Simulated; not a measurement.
# H$_{6}$OSi$_{2}$···H$_{2}$O···H$_{2}$O: what the fields show

The calculation's input:

```
crystal:
  periodic: [false, false, false]
  atoms:
    - {symbol: Si, position_ang: [0.550571, 0.011904, -0.373900]}
    - {symbol: H, position_ang: [-0.724322, 0.003209, 0.394535]}
    - {symbol: O, position_ang: [0.724243, -1.522382, -0.965246]}
    - {symbol: Si, position_ang: [1.240560, -3.028596, -0.630474]}
    - {symbol: H, position_ang: [0.468498, 0.875144, -1.572533]}
    - {symbol: H, position_ang: [1.720608, 0.288881, 0.487766]}
    - {symbol: H, position_ang: [-0.765179, 2.561131, 0.676331]}
    - {symbol: O, position_ang: [0.199937, 2.481400, 0.581974]}
    - {symbol: H, position_ang: [-2.538847, 1.256859, 0.571173]}
    - {symbol: O, position_ang: [-2.571781, 2.191888, 0.797580]}
    - {symbol: H, position_ang: [2.490669, -2.992521, 0.177003]}
    - {symbol: H, position_ang: [0.206315, -3.776811, 0.134732]}
    - {symbol: H, position_ang: [1.503072, -3.740937, -1.906092]}
    - {symbol: H, position_ang: [0.460223, 3.158513, -0.045944]}
    - {symbol: H, position_ang: [-2.964667, 2.232419, 1.673095]}
basis:
  gaussian: {orbitals: def2-TZVPP}
hamiltonian: {xc: pbe0, dispersion: d4}
output: {orbitals: {seedname: orbitals}}
```

Run with:

```sh
dft run in.yaml --threads 8 --pin off --events-out ev --progress --plain --max-ram 19148MiB
```

The reactant side of a reaction path; geometry: PBE0-D4/def2-TZVP.

These are results of RKS PBE0-D4/def2-TZVPP, not measurements.

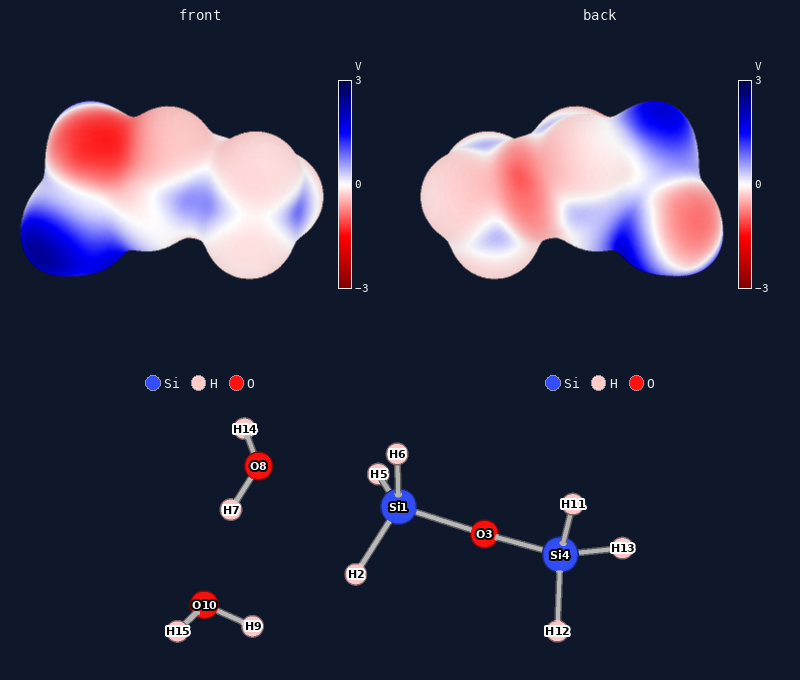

Figure 1. The molecular electrostatic potential painted on the density surface at 0.001 e/bohr³, seen from the front and from behind; the colour scale runs from red (negative) to blue (positive). The bare structure is drawn below in the same view.

> Describe the electrostatic potential map.

The most negative region (about −1.3 V) lies over O8, the most positive (about +2.3 V) over H15. O8 is a likely acceptor of a hydrogen bond.

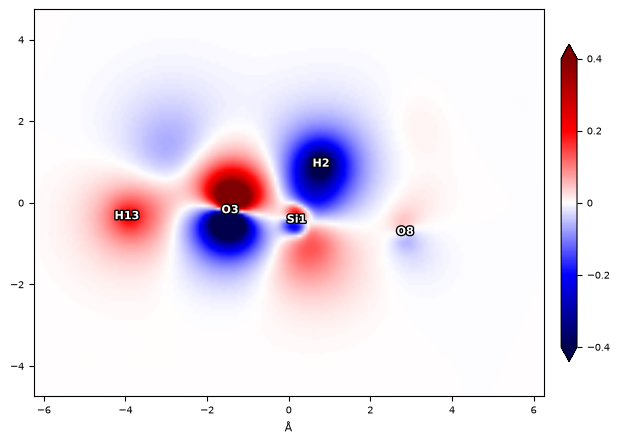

Figure 2. The HOMO on the plane of atoms H2, Si1 and O3 (values in Å⁻³ᐟ²; the overall sign is arbitrary).

> Where does this orbital lie, and at what energy?

By Hirshfeld shares it lies mainly on O3 (about 35 %), Si4 (about 15 %), H12 (about 15 %), Si1 (about 15 %) and H2 (about 10 %). Its energy is −8.31 eV.

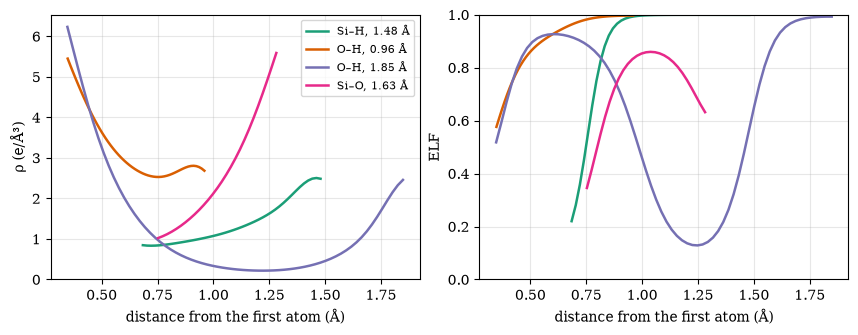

Figure 3. Electron density and ELF along straight lines between neighbouring atoms. The curves leave out the atomic cores.

> What can be read from the curves?

Si–H (1.48 Å): ρ is about 0.84 e/Å³ halfway; the ELF climbs to about 1 towards the hydrogen, as it does in any bond to H.
O–H (0.96 Å): ρ at the midpoint is about 3.8 e/Å³; the ELF climbs to about 1 towards the hydrogen: a covalent bond by its length.
O10···H7 (1.85 Å): the density falls to about 0.22 e/Å³ on the way; the ELF dips to about 0.15 between them: by its geometry a hydrogen bond between the two molecules, with no shared pair.
Si–O (1.63 Å): ρ is about 1.2 e/Å³ halfway; the ELF peaks at about 0.85 between the atoms; a short, strongly polar bond.

The PBE0-D4/def2-TZVPP run behind this (15 atoms in its input) took 2.2 s of wall time on 8 threads of AMD EPYC 7B13. The host was shared with other jobs. The program was a development build.
